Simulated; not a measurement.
# CH$_{5}$BF$_{2}$O: geometry relaxation (part 3 of 3)

The same run, continued: CH$_{5}$BF$_{2}$O; RKS PBE0-D4/def2-TZVP. The geometry is a transition state displaced along its imaginary mode. The reaction was set up to form B1–C6 and O2–H5 and to break B1–O2 and H5–C6 (atoms counted from 1 in the order of the input); sticks are drawn by distance alone.

Geometry of the input (Å):
```
B  -0.3148  0.0285  -0.8440
O  0.7234  0.9497  -1.1204
F  -0.2436  -1.1763  -1.4533
F  -1.5676  0.5409  -0.6982
H  0.5702  0.2729  0.3253
C  0.1658  -0.4681  0.9935
H  0.3868  1.8467  -1.1203
H  0.1705  0.2106  1.8342
H  0.9281  -1.2365  1.0473
H  -0.8188  -0.9684  1.0358
```

**Trajectory as extended XYZ, continued**
```
10
Properties=species:S:1:pos:R:3:forces:R:3 step=28 energy=-9275.00866
B    -0.4597    0.2167   -1.6175   -0.0075  -0.0034  -0.0005
O     0.4562    1.1990   -1.7061   -0.0007   0.0001   0.0002
F    -0.1196   -1.0171   -1.9286    0.0002   0.0101   0.0033
F    -1.7110    0.4478   -1.2370    0.0098  -0.0015  -0.0023
H     1.0086    0.0002    0.9490    0.0015  -0.0026   0.0021
C     0.3432   -0.5812    1.5879   -0.0037  -0.0063   0.0070
H     0.1158    2.0620   -1.4587   -0.0012  -0.0070  -0.0008
H     0.4813   -0.2728    2.6243   -0.0042  -0.0061  -0.0150
H     0.5806   -1.6400    1.4870   -0.0052   0.0185  -0.0024
H    -0.6954   -0.4144    1.2997    0.0111  -0.0019   0.0085
10
Properties=species:S:1:pos:R:3:forces:R:3 step=29 energy=-9275.00890
B    -0.4559    0.2108   -1.6164   -0.0016   0.0004  -0.0029
O     0.4541    1.1985   -1.7061   -0.0052  -0.0007   0.0015
F    -0.1072   -1.0219   -1.9225   -0.0007   0.0107   0.0042
F    -1.7095    0.4355   -1.2400    0.0082  -0.0016  -0.0015
H     1.0115    0.0116    0.9594    0.0011  -0.0047   0.0037
C     0.3418   -0.5762    1.5879   -0.0107  -0.0204   0.0179
H     0.1076    2.0604   -1.4628   -0.0001  -0.0105  -0.0015
H     0.4958   -0.3006    2.6320   -0.0094  -0.0133  -0.0394
H     0.5584   -1.6367    1.4536   -0.0106   0.0471   0.0025
H    -0.6967   -0.3814    1.3148    0.0290  -0.0070   0.0154
10
Properties=species:S:1:pos:R:3:forces:R:3 step=30 energy=-9275.00904
B    -0.4508    0.2025   -1.6143   -0.0044   0.0009  -0.0117
O     0.4520    1.1966   -1.7067   -0.0046   0.0003   0.0047
F    -0.0923   -1.0289   -1.9143   -0.0006   0.0107   0.0074
F    -1.7073    0.4198   -1.2431    0.0095  -0.0023   0.0014
H     1.0145    0.0307    0.9758    0.0000  -0.0101   0.0065
C     0.3397   -0.5689    1.5878   -0.0230  -0.0460   0.0360
H     0.0982    2.0570   -1.4687    0.0007  -0.0115  -0.0017
H     0.5136   -0.3411    2.6417   -0.0215  -0.0229  -0.0852
H     0.5306   -1.6288    1.4055   -0.0188   0.0993   0.0143
H    -0.6982   -0.3386    1.3363    0.0627  -0.0184   0.0282
10
Properties=species:S:1:pos:R:3:forces:R:3 step=31 energy=-9275.00940
B    -0.4499    0.1989   -1.6171    0.0095  -0.0081   0.0432
O     0.4521    1.1938   -1.7081   -0.0051   0.0015  -0.0131
F    -0.0882   -1.0329   -1.9108   -0.0047   0.0084  -0.0124
F    -1.7058    0.4143   -1.2429    0.0018   0.0011  -0.0157
H     1.0138    0.0440    0.9858   -0.0045  -0.0058   0.0064
C     0.3386   -0.5649    1.5882   -0.0132  -0.0335   0.0269
H     0.0970    2.0537   -1.4707   -0.0010  -0.0047  -0.0017
H     0.5194   -0.3626    2.6452   -0.0120  -0.0144  -0.0583
H     0.5218   -1.6206    1.3811   -0.0115   0.0644   0.0106
H    -0.6988   -0.3235    1.3492    0.0406  -0.0089   0.0142
10
Properties=species:S:1:pos:R:3:forces:R:3 step=32 energy=-9275.00983
B    -0.4423    0.1831   -1.6100   -0.0201   0.0090  -0.0608
O     0.4524    1.1830   -1.7128    0.0149  -0.0065   0.0178
F    -0.0755   -1.0472   -1.9028    0.0082  -0.0140   0.0195
F    -1.7014    0.3950   -1.2456    0.0016  -0.0029   0.0228
H     1.0117    0.0936    1.0237   -0.0239  -0.0241   0.0362
C     0.3348   -0.5501    1.5886    0.0402  -0.0578   0.0556
H     0.0915    2.0419   -1.4821   -0.0038   0.0123   0.0026
H     0.5392   -0.4421    2.6570   -0.0110  -0.0099  -0.1212
H     0.4902   -1.5893    1.2901   -0.0147   0.0961   0.0272
H    -0.7005   -0.2677    1.3937    0.0085  -0.0022   0.0004
10
Properties=species:S:1:pos:R:3:forces:R:3 step=33 energy=-9275.01037
B    -0.4421    0.1806   -1.6104   -0.0006   0.0004   0.0026
O     0.4528    1.1806   -1.7119    0.0037  -0.0022  -0.0010
F    -0.0732   -1.0508   -1.8961    0.0011  -0.0055  -0.0014
F    -1.7002    0.3917   -1.2418   -0.0015  -0.0002   0.0002
H     1.0120    0.1017    1.0308   -0.0129  -0.0134   0.0195
C     0.3339   -0.5476    1.5866    0.0205  -0.0369   0.0331
H     0.0914    2.0398   -1.4823   -0.0021   0.0056   0.0000
H     0.5402   -0.4548    2.6546   -0.0083  -0.0056  -0.0717
H     0.4858   -1.5821    1.2742   -0.0096   0.0603   0.0158
H    -0.7006   -0.2591    1.3963    0.0097  -0.0025   0.0027
10
Properties=species:S:1:pos:R:3:forces:R:3 step=34 energy=-9275.01069
B    -0.4407    0.1767   -1.6089   -0.0014  -0.0172   0.0037
O     0.4537    1.1776   -1.7103   -0.0187  -0.0008  -0.0061
F    -0.0705   -1.0555   -1.8929   -0.0056   0.0276   0.0084
F    -1.6998    0.3869   -1.2416    0.0195  -0.0017  -0.0090
H     1.0144    0.1133    1.0461   -0.0008  -0.0003   0.0005
C     0.3334   -0.5444    1.5870   -0.0017   0.0053  -0.0037
H     0.0883    2.0378   -1.4897    0.0071  -0.0097   0.0037
H     0.5431   -0.4779    2.6540    0.0002  -0.0035   0.0028
H     0.4772   -1.5703    1.2502    0.0006  -0.0011  -0.0024
H    -0.6992   -0.2442    1.4061    0.0007   0.0014   0.0021
10
Properties=species:S:1:pos:R:3:forces:R:3 step=35 energy=-9275.01099
B    -0.4366    0.1677   -1.6053    0.0008  -0.0163   0.0080
O     0.4545    1.1710   -1.7116   -0.0214   0.0033  -0.0089
F    -0.0626   -1.0647   -1.8833   -0.0039   0.0241   0.0062
F    -1.6962    0.3755   -1.2385    0.0152  -0.0002  -0.0101
H     1.0137    0.1407    1.0702   -0.0050  -0.0154   0.0090
C     0.3306   -0.5359    1.5855    0.0031  -0.0184   0.0138
H     0.0854    2.0312   -1.4971    0.0100  -0.0125   0.0047
H     0.5526   -0.5246    2.6537   -0.0134  -0.0052  -0.0521
H     0.4587   -1.5473    1.1966   -0.0059   0.0527   0.0184
H    -0.7000   -0.2135    1.4298    0.0205  -0.0121   0.0111
10
Properties=species:S:1:pos:R:3:forces:R:3 step=36 energy=-9275.01122
B    -0.4339    0.1616   -1.6033   -0.0009  -0.0056  -0.0015
O     0.4550    1.1662   -1.7135   -0.0123   0.0033  -0.0062
F    -0.0580   -1.0704   -1.8788    0.0021   0.0064   0.0049
F    -1.6935    0.3682   -1.2372    0.0040   0.0010  -0.0028
H     1.0118    0.1588    1.0861   -0.0062  -0.0188   0.0125
C     0.3286   -0.5300    1.5850    0.0092  -0.0254   0.0199
H     0.0847    2.0261   -1.5004    0.0076  -0.0067   0.0052
H     0.5595   -0.5554    2.6515   -0.0161  -0.0018  -0.0671
H     0.4467   -1.5294    1.1623   -0.0070   0.0615   0.0243
H    -0.7009   -0.1955    1.4484    0.0195  -0.0138   0.0108
10
Properties=species:S:1:pos:R:3:forces:R:3 step=37 energy=-9275.01152
B    -0.4318    0.1562   -1.6025   -0.0014   0.0047  -0.0064
O     0.4552    1.1619   -1.7163   -0.0024   0.0007  -0.0026
F    -0.0543   -1.0755   -1.8761    0.0058  -0.0082   0.0019
F    -1.6913    0.3617   -1.2360   -0.0049   0.0011   0.0028
H     1.0104    0.1739    1.1005   -0.0042  -0.0137   0.0102
C     0.3269   -0.5247    1.5848    0.0080  -0.0199   0.0155
H     0.0850    2.0213   -1.5015    0.0033   0.0000   0.0037
H     0.5650   -0.5818    2.6479   -0.0116   0.0010  -0.0505
H     0.4364   -1.5120    1.1338   -0.0057   0.0445   0.0182
H    -0.7015   -0.1810    1.4654    0.0132  -0.0104   0.0072
10
Properties=species:S:1:pos:R:3:forces:R:3 step=38 energy=-9275.01180
B    -0.4298    0.1492   -1.6035    0.0001   0.0064   0.0012
O     0.4551    1.1565   -1.7198    0.0007  -0.0024  -0.0014
F    -0.0498   -1.0822   -1.8753    0.0030  -0.0071  -0.0023
F    -1.6890    0.3527   -1.2350   -0.0037  -0.0005   0.0009
H     1.0107    0.1924    1.1215   -0.0036  -0.0098   0.0075
C     0.3251   -0.5177    1.5854    0.0057  -0.0153   0.0113
H     0.0849    2.0151   -1.5022    0.0002   0.0020   0.0009
H     0.5713   -0.6161    2.6432   -0.0079   0.0022  -0.0361
H     0.4226   -1.4885    1.0981   -0.0043   0.0320   0.0143
H    -0.7011   -0.1614    1.4876    0.0099  -0.0075   0.0038
10
Properties=species:S:1:pos:R:3:forces:R:3 step=39 energy=-9275.01188
B    -0.4274    0.1406   -1.6041   -0.0124   0.0094  -0.0421
O     0.4549    1.1499   -1.7226    0.0034  -0.0044   0.0148
F    -0.0463   -1.0895   -1.8813    0.0033  -0.0011   0.0133
F    -1.6874    0.3417   -1.2365    0.0061  -0.0043   0.0143
H     1.0133    0.2125    1.1480   -0.0054  -0.0133   0.0078
C     0.3238   -0.5093    1.5875    0.0061  -0.0214   0.0118
H     0.0841    2.0076   -1.5021    0.0000  -0.0008  -0.0003
H     0.5776   -0.6549    2.6384   -0.0117   0.0052  -0.0467
H     0.4067   -1.4604    1.0594   -0.0034   0.0406   0.0224
H    -0.6992   -0.1379    1.5133    0.0140  -0.0098   0.0046
10
Properties=species:S:1:pos:R:3:forces:R:3 step=40 energy=-9275.01171 accepted=F
B    -0.4276    0.1352   -1.6115    0.0178  -0.0074   0.0713
O     0.4548    1.1451   -1.7249   -0.0084  -0.0002  -0.0199
F    -0.0428   -1.0952   -1.8824   -0.0095   0.0088  -0.0247
F    -1.6849    0.3330   -1.2333    0.0006   0.0001  -0.0250
H     1.0159    0.2268    1.1681   -0.0113  -0.0220   0.0102
C     0.3226   -0.5031    1.5888    0.0105  -0.0378   0.0208
H     0.0837    2.0019   -1.5012   -0.0005  -0.0021  -0.0027
H     0.5808   -0.6837    2.6341   -0.0190   0.0115  -0.0731
H     0.3952   -1.4389    1.0310   -0.0038   0.0639   0.0381
H    -0.6977   -0.1210    1.5313    0.0237  -0.0149   0.0050
10
Properties=species:S:1:pos:R:3:forces:R:3 step=41 energy=-9275.01191
B    -0.4281    0.1381   -1.6093    0.0024  -0.0002   0.0152
O     0.4549    1.1473   -1.7234   -0.0045  -0.0013  -0.0045
F    -0.0460   -1.0919   -1.8859   -0.0024   0.0040  -0.0043
F    -1.6865    0.3374   -1.2356    0.0038  -0.0014  -0.0060
H     1.0149    0.2179    1.1598    0.0149   0.0129  -0.0080
C     0.3238   -0.5066    1.5895   -0.0116   0.0447  -0.0233
H     0.0839    2.0045   -1.5012    0.0010  -0.0020   0.0001
H     0.5778   -0.6681    2.6346    0.0149  -0.0096   0.0637
H     0.4020   -1.4476    1.0493    0.0051  -0.0549  -0.0329
H    -0.6967   -0.1309    1.5222   -0.0237   0.0079   0.0002
10
Properties=species:S:1:pos:R:3:forces:R:3 step=42 energy=-9275.01207
B    -0.4278    0.1366   -1.6084   -0.0005  -0.0015   0.0000
O     0.4545    1.1462   -1.7229    0.0005   0.0010   0.0002
F    -0.0459   -1.0928   -1.8878    0.0000   0.0005  -0.0005
F    -1.6862    0.3351   -1.2345    0.0001  -0.0002   0.0004
H     1.0172    0.2203    1.1622   -0.0007   0.0005   0.0002
C     0.3235   -0.5047    1.5886    0.0007  -0.0009  -0.0002
H     0.0839    2.0030   -1.4988    0.0002  -0.0006   0.0000
H     0.5771   -0.6716    2.6349   -0.0001  -0.0002   0.0003
H     0.4004   -1.4454    1.0439   -0.0003   0.0004  -0.0005
H    -0.6969   -0.1267    1.5227    0.0001   0.0010   0.0000
10
Properties=species:S:1:pos:R:3:forces:R:3 step=43 energy=-9275.01209
B    -0.4273    0.1342   -1.6087   -0.0003  -0.0015   0.0009
O     0.4546    1.1443   -1.7230    0.0002   0.0008  -0.0001
F    -0.0452   -1.0947   -1.8901   -0.0004   0.0010  -0.0006
F    -1.6853    0.3317   -1.2330    0.0005  -0.0001  -0.0002
H     1.0181    0.2250    1.1683   -0.0011  -0.0011   0.0008
C     0.3231   -0.5023    1.5886    0.0012  -0.0029   0.0014
H     0.0839    2.0007   -1.4973    0.0001  -0.0007   0.0000
H     0.5778   -0.6803    2.6330   -0.0013   0.0006  -0.0048
H     0.3966   -1.4379    1.0344   -0.0003   0.0041   0.0022
H    -0.6964   -0.1207    1.5278    0.0014  -0.0002   0.0004
10
Properties=species:S:1:pos:R:3:forces:R:3 step=44 energy=-9275.01210
B    -0.4266    0.1312   -1.6096   -0.0004  -0.0007   0.0007
O     0.4545    1.1418   -1.7233   -0.0003   0.0003  -0.0001
F    -0.0446   -1.0970   -1.8943   -0.0006   0.0013  -0.0002
F    -1.6841    0.3273   -1.2311    0.0012  -0.0003  -0.0006
H     1.0193    0.2310    1.1765   -0.0006  -0.0023   0.0010
C     0.3226   -0.4992    1.5889    0.0008  -0.0020   0.0013
H     0.0840    1.9976   -1.4951    0.0000  -0.0008   0.0001
H     0.5785   -0.6913    2.6305   -0.0017   0.0009  -0.0064
H     0.3918   -1.4282    1.0230    0.0000   0.0051   0.0034
H    -0.6955   -0.1130    1.5347    0.0016  -0.0014   0.0008
10
Properties=species:S:1:pos:R:3:forces:R:3 step=45 energy=-9275.01210
B    -0.4267    0.1308   -1.6099   -0.0004  -0.0003   0.0005
O     0.4545    1.1415   -1.7233   -0.0002   0.0001  -0.0002
F    -0.0447   -1.0971   -1.8957   -0.0004   0.0008  -0.0001
F    -1.6839    0.3267   -1.2308    0.0009  -0.0003  -0.0005
H     1.0196    0.2314    1.1773   -0.0001  -0.0013   0.0004
C     0.3226   -0.4988    1.5890    0.0001   0.0000   0.0003
H     0.0841    1.9972   -1.4944    0.0000  -0.0006   0.0002
H     0.5783   -0.6920    2.6303   -0.0007   0.0003  -0.0026
H     0.3915   -1.4273    1.0223    0.0001   0.0020   0.0014
H    -0.6954   -0.1123    1.5351    0.0007  -0.0008   0.0005
```

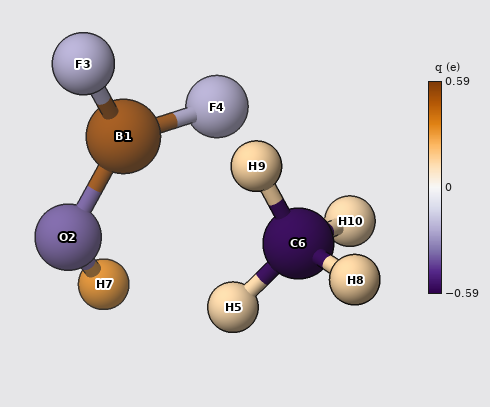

Mulliken charges, as the colour of each atom (ball-and-stick view, seen at a tilt; atoms are numbered from 1 in the order of the input). By element: B +0.53, O −0.40, F −0.24 to −0.23, H +0.14 to +0.34 and C −0.56 e.

**Results in brief**

```csv
quantity,value
outcome,converged
total energy,−9275.0121 eV
mean-field energy,−9274.9107 eV
dispersion energy,−0.1014 eV
SCF solution under orbital rotations,stable
largest force (length of the vector) at the end,0.003 eV/Å
dipole moment,1.95 D
hardware,"4 threads of Arm Neoverse V1, 23 GiB of memory available, shared host"
wall time,93 s (CPU time 5.7 min)
peak memory,0.4 GiB
```
